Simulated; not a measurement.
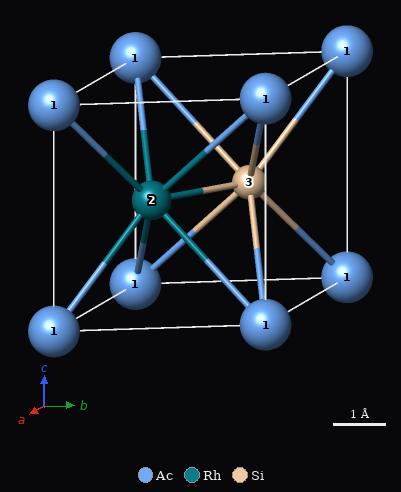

The structure as given in the input (ball-and-stick view of the cell of the calculation, seen slightly off an axis; atoms are numbered from 1 in the order of the input).

Single-point calculation of AcRhSi

- system: AcRhSi (3 atoms in the cell)
- method: DFT, PBEsol, plane waves, PAW

The structure was built on a prototype by a generator; it need not be a known phase.

**Input file**
```yaml
crystal:
  lattice:
    - [4.158522202627, 0.0, 0.0]
    - [-2.079261101314, 3.601385869677, 0.0]
    - [0.0, 0.0, 4.538620512]
  atoms:
    - { symbol: Ac, position: [0.0, 0.0, 0.0] }
    - { symbol: Rh, position: [0.6666666666667, 0.3333333333333, 0.5] }
    - { symbol: Si, position: [0.3333333333333, 0.6666666666667, 0.5] }
basis:
  ecutwfc: 600
  ecutrho_ratio: 5
kpoints:
  mp_grid: { grid: [8, 8, 8] }
hamiltonian:
  xc: pbesol
scf:
  occupations: { method: fermi_dirac, width: 0.3 }
  n_extra_bands: 0
  max_iter: 60
output:
  forces: true
  stress: true
```

Machine: 4 threads of Arm Neoverse V1, 24 GiB of memory available, shared host.

Run as:
```bash
dft run input.yaml --threads 4 --pin off --max-ram 4096MiB --backend cpu --events-out ev --progress --plain --runs-dir out
```

**Output**
```
Error: inconsistent input (scf.n_extra_bands, scf.occupations.method): n_bands = 21 leaves no empty band above the 21 bands per channel that the deck's 42 electrons occupy, and the occupations search for the Fermi level (a smearing at a finite width, or tetrahedra): a level found among occupied bands alone can fill a metal as an insulator; raise scf.n_extra_bands until at least 22 bands are solved (omitted, it auto-derives to 29) (see scf.n_extra_bands in the input reference)
```

**Outcome**

```json
{"quantity": "outcome", "value": "refused by the program"}
{"quantity": "space group (tolerance 0.01 Å)", "value": "P-6m2 (187)"}
```

This input holds a deliberate fault: too few bands (`scf.n_extra_bands` and `scf.occupations`). Smearing needs empty bands above the Fermi level. The program refused the input: “inconsistent input (scf.n_extra_bands, scf.occupations.method): n_bands = 21 leaves no empty band above the 21 bands per channel that the deck's 42 electrons occupy, and the occupations search for the Fermi level (a smearing at a finite width, or tetrahedra): a level found among occupied bands alone can fill a metal as an insulator …”

Run time: the run behind this (3 atoms in its input) lasted 0.13 s of wall time on 4 threads of Arm Neoverse V1. The machine was shared with other jobs. The program was a development build.
